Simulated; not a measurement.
## Electronic structure of C₃H₇BBrF (SMILES CCCB(F)Br) in real space

```xyz
13

C     0.6026    1.8728    1.2135
C     0.6201    0.9574   -0.0199
C     1.5405    1.4696   -1.1290
B    -0.0422    3.2942    1.0729
Br   -1.4520    3.6898   -0.1973
F     0.3171    4.2950    1.8753
H     0.0198    1.3932    2.0381
H     1.6257    1.9990    1.6339
H     0.9360   -0.0634    0.2838
H    -0.4144    0.8551   -0.4121
H     1.5417    0.7901   -2.0047
H     2.5886    1.5613   -0.7741
H     1.2200    2.4706   -1.4864
```

Geometry: PBE-D3(BJ)/def2-SVP.

Computed with an electronic-structure code, isolated molecule in a Gaussian basis; Kohn-Sham density functional theory, functional PBE0.

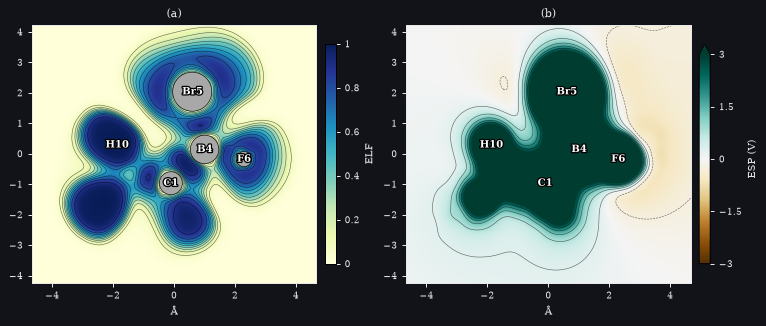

Figure 1. (a) ELF; (b) molecular electrostatic potential on the plane of atoms C1, B4 and F6. Grey discs cover the atomic cores in the ELF map.

### What do the fields say about this system?

Atoms in the plane: C, B, Br, F and H.
B–F (1.33 Å): the ELF peaks at about 0.85 between the atoms, as expected for a polar covalent bond.
C–B (1.57 Å): the ELF peaks at about 1 between the atoms: a covalent bond.
B–Br (1.94 Å): the ELF peaks at about 0.90 between the atoms, as expected for a polar covalent bond.
The ELF also peaks beside F6 and Br5, away from the bonds: lone-pair regions.
In this plane, outside the dense part of the molecule, the potential is most negative (−0.7 V) near F6.

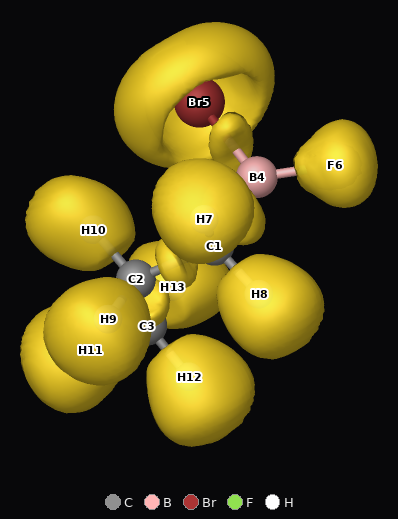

Figure 2. Isosurface of the ELF at 0.8 (yellow), seen at an oblique angle. Core shells and regions of very low density are left out.

### Identify the bonds, lone pairs and shells in this picture.

The ELF exceeds this value in one region between bonded B–Br atoms (shared pairs), one region between bonded B–C atoms (shared pairs), two regions between bonded C–C atoms (shared pairs), seven regions around hydrogen nuclei, one region on F in which the atom's valence shell and bonds are merged and one ring or bowl of non-bonding electrons around Br.


 C–C (1.53 Å): the ELF peaks at about 0.95 between the atoms, as expected for localised, covalent bonding.

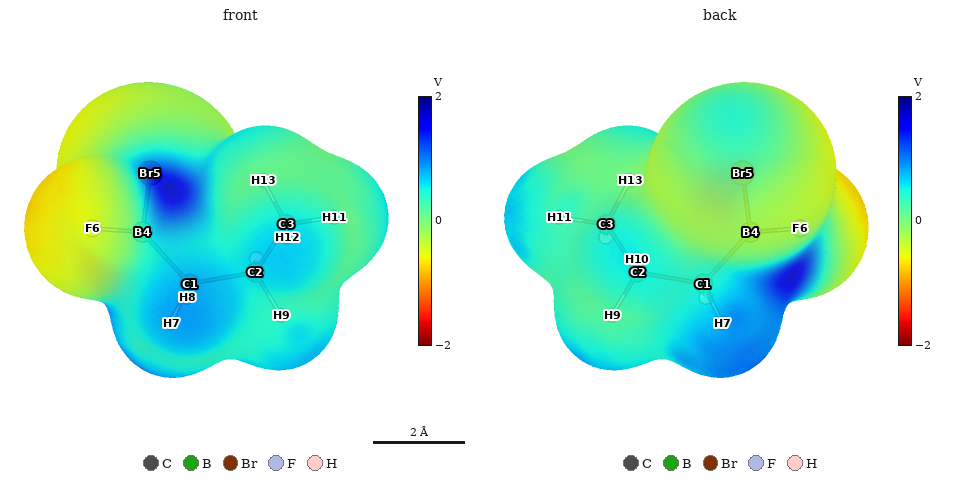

Figure 3. The molecular electrostatic potential painted on the density surface at 0.002 e/bohr³, seen from the front and from behind; the colour scale runs from red (negative) to blue (positive).

### Where is the surface potential most negative and most positive?

The most negative region (about −0.7 V) lies over F6, the most positive (about +1.5 V) over B4. Br5 shows a σ-hole: about +0.5 V at the tip opposite its bond, against about −0.3 V on its flanks.

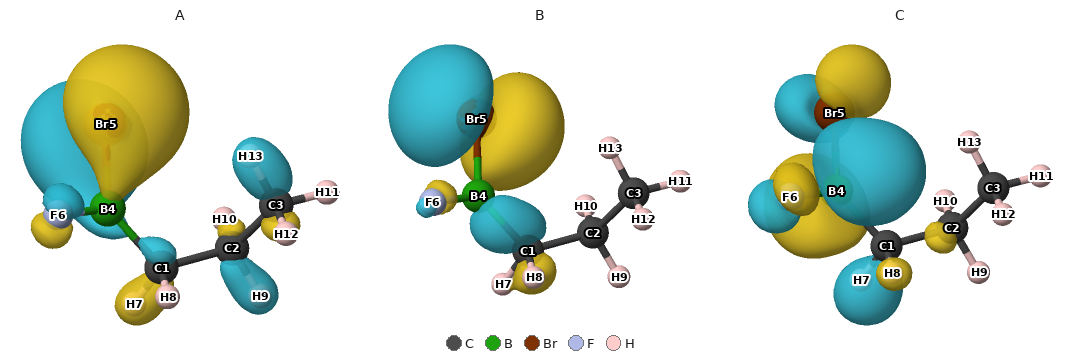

Figure 4. Three frontier orbitals at ±0.1 Å⁻³ᐟ² (yellow and cyan are the two phases), in no order.

### Which picture is the HOMO−1, the HOMO and the LUMO?

A is the HOMO−1 (−8.90 eV). By Hirshfeld shares it lies mainly on Br5 (about 80 %) and B4 (about 5 %); largely a lone pair of Br5. B is the HOMO (−8.50 eV). It lies mainly on Br5 (about 85 %); largely a lone pair of Br5. C is the LUMO (−0.87 eV). Its weight (Hirshfeld) is mainly on B4 (about 50 %), Br5 (about 20 %), F6 (about 10 %) and C1 (about 10 %).

### What is the HOMO–LUMO gap?

7.63 eV between the orbital energies.

Timing: the run behind this (13 atoms in its input) took 30 s (wall time) on 2 threads of AMD EPYC (Zen 3). Command: `dft run input.yaml --threads 2 --pin off --max-ram 4350MiB --events-out events.jsonl --progress --plain --runs-dir runs`. The host was shared, and the program was a development build.
